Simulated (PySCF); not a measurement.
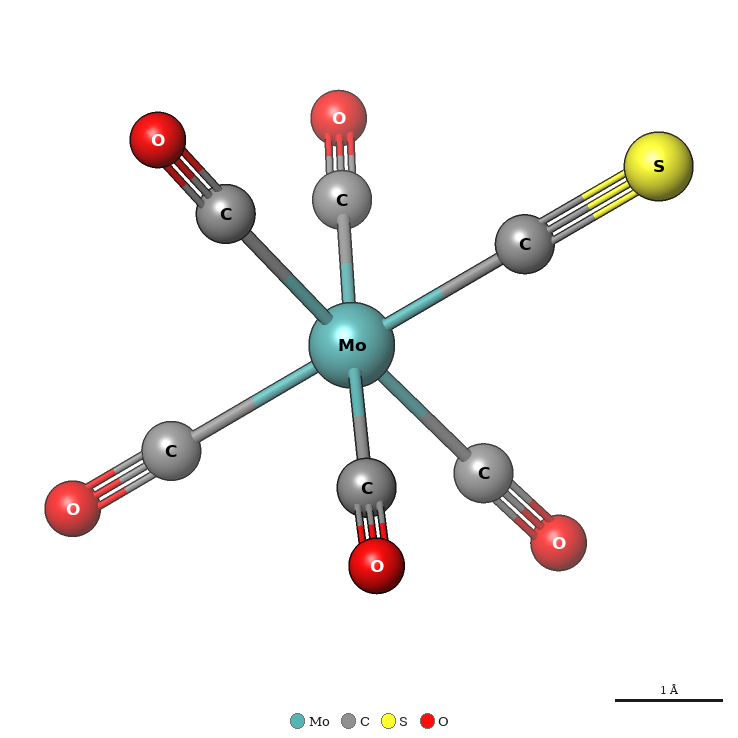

Atoms fade into the background with distance from the viewer. The species is neutral and a spin singlet. Computed geometry: PBE0-D3(BJ)/def2-SVP optimisation. No frequency run is at hand to confirm it as a minimum. Masses are those of the most abundant isotopes; constants are for the rigid equilibrium geometry.

> What kind of rotor is it, and what are its rotational constants in MHz?

A prolate symmetric top (C4v): A = 590, B = C = 467 MHz.

A run of the PBE0-D3(BJ)/def2-SVP geometry optimisation behind this (13 atoms in its input) took 4.8 min on one thread of Arm Neoverse V1, with a peak memory of 1.1 GiB. The host was shared, so the time is rough.
